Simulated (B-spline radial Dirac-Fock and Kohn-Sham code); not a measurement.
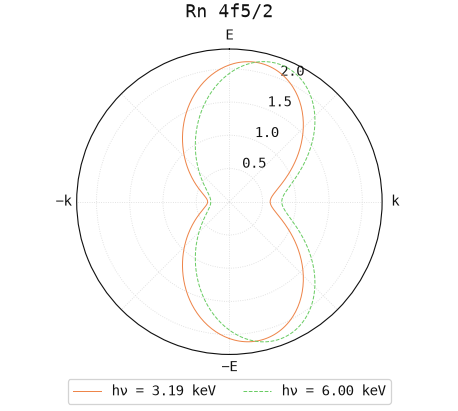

Angular distribution of photoelectrons from N6 (4f5/2) in the plane of the polarisation E (up) and the photon direction k (right), relative to an isotropic one. The figure is for the radon atom. The calculation used a Dirac–Hartree–Slater potential; 1 + βP₂(cos θ) + (δ + γ cos²θ) sin θ cos φ with E1 and E1–E2 terms (a B-spline radial code).

Q: Is the pattern at 6.00 keV symmetric between forward and backward?

A: No: 45° forward of E it is 2.8 times the value 45° backward, from the non-dipole terms.

Q: What are β, γ and δ at 6.00 keV?

A: β = 0.932, γ = 1.148, δ = 0.254.
